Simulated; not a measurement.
# C$_{3}$H$_{6}$GeO$_{2}$ (SMILES C=[CH][GeH2][C](=O)O): what the fields show

The calculation's input:

```
crystal:
  periodic: [false, false, false]
  atoms:
    - {symbol: C, position_ang: [-1.335991, 0.844843, 0.244197]}
    - {symbol: C, position_ang: [-0.692168, -0.119976, 0.910750]}
    - {symbol: C, position_ang: [2.183482, -0.257252, 2.371608]}
    - {symbol: Ge, position_ang: [0.238133, 0.183186, 2.590189]}
    - {symbol: O, position_ang: [3.106025, 0.381055, 2.806212]}
    - {symbol: O, position_ang: [2.349406, -1.399438, 1.667047]}
    - {symbol: H, position_ang: [-1.842537, 0.651350, -0.708418]}
    - {symbol: H, position_ang: [-1.389185, 1.874092, 0.616811]}
    - {symbol: H, position_ang: [-0.660610, -1.133874, 0.493834]}
    - {symbol: H, position_ang: [0.135382, 1.659286, 3.006705]}
    - {symbol: H, position_ang: [-0.293413, -0.741112, 3.705295]}
    - {symbol: H, position_ang: [3.311118, -1.561989, 1.606014]}
basis:
  gaussian: {orbitals: def2-SVPD}
hamiltonian: {xc: {name: PBE0}}
output: {forces: true, orbitals: {seedname: orbitals}}
```

Run with:

```sh
dft run input.yaml --threads 4 --pin off --max-ram 7830MiB --events-out events.jsonl --progress --plain --runs-dir runs
```

Geometry: B3LYP-D3(BJ)/def2-SVP.

All numbers below come from an electronic-structure code, isolated molecule in a Gaussian basis; Kohn-Sham density functional theory, functional PBE0.

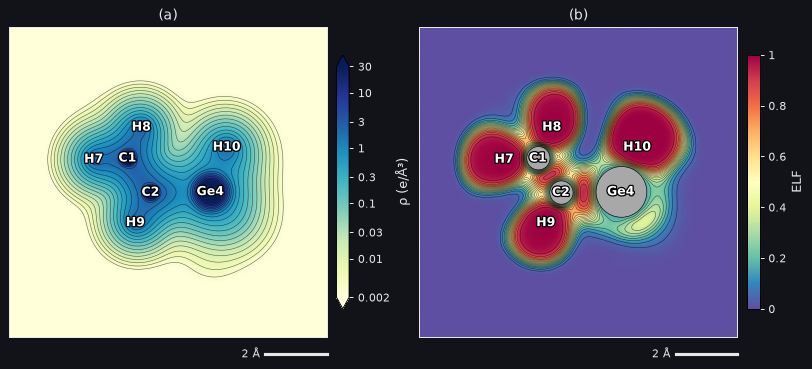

Figure 1. (a) total electron density; (b) electron localisation function on the plane of atoms C1, C2 and H9. Grey discs cover the atomic cores in the ELF map.

Q: Describe what can be read from this map.

A: The plane passes through C, Ge and H nuclei. C–C (1.34 Å): the density is about 2.3 e/Å³ at the midpoint; the ELF peaks at about 0.90 between the atoms: a multiple bond. C–Ge (1.94 Å): ρ at the midpoint is about 0.89 e/Å³; the ELF peaks at about 0.95 in the valence shell of C, 0.7 Å from its nucleus, and is about 0.70 at the midpoint. C–H (1.10 Å): the density is about 1.9 e/Å³ at the midpoint; the ELF climbs to about 1 towards the hydrogen, as it does in any bond to H: a covalent bond by its length.

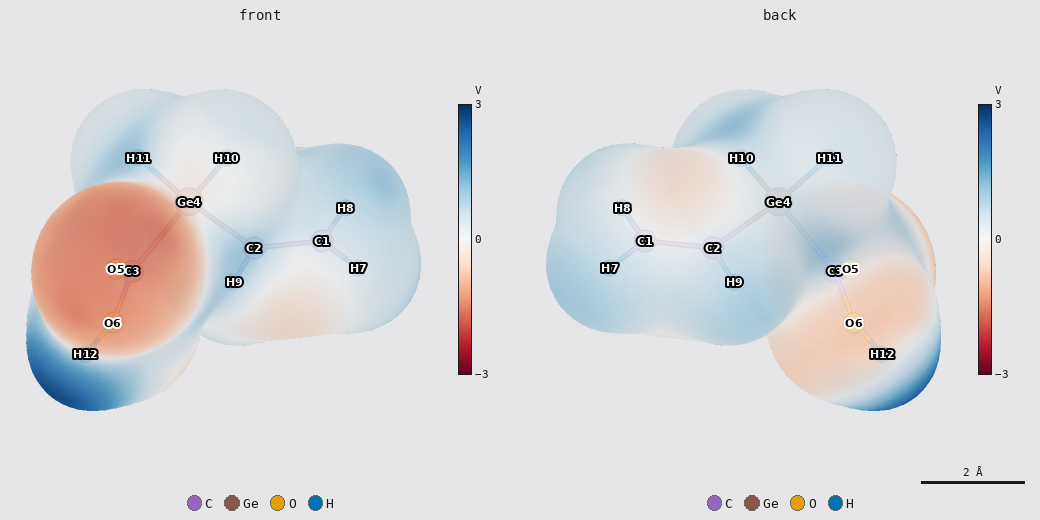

Figure 2. The electrostatic potential painted on the density surface at 0.002 e/bohr³, seen from the front and from behind; red is negative and blue positive.

Q: Which sites attract a positive test charge, and which a negative one?

A: A positive charge is drawn to the negative regions and a negative charge to the positive ones. The most negative region (about −1.6 V, or −37 kcal/mol for a unit charge) lies over O5, the most positive (about +2.6 V, or +60 kcal/mol for a unit charge) over H12. O5 is a likely acceptor of a hydrogen bond.

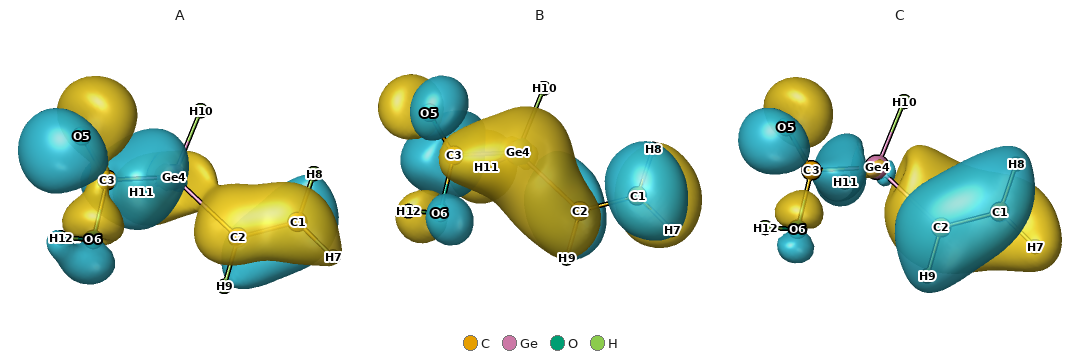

Figure 3. Three frontier orbitals at ±0.08 Å⁻³ᐟ² (yellow and cyan are the two phases), in no order.

Q: Order the three orbitals by energy and name them.

A: C is the HOMO−1 (−8.47 eV). It lies mainly on C2 (about 35 %), C1 (about 30 %), O5 (about 15 %) and Ge4 (about 10 %); π-bonding across C2–C1. A is the HOMO (−7.66 eV). It lies mainly on O5 (about 35 %), C3 (about 15 %), C1 (about 15 %), Ge4 (about 10 %), C2 (about 10 %) and O6 (about 5 %). B is the LUMO (−0.81 eV). By Hirshfeld shares it lies mainly on C1 (about 20 %), C3 (about 20 %), C2 (about 15 %), Ge4 (about 15 %) and O5 (about 10 %).

Q: What is the HOMO–LUMO gap?

A: 6.85 eV between the orbital energies.

The run behind this (12 atoms in its input) took 5.4 s of wall time on 4 threads of Arm Neoverse V1. The host was shared with other jobs. The program was a development build.
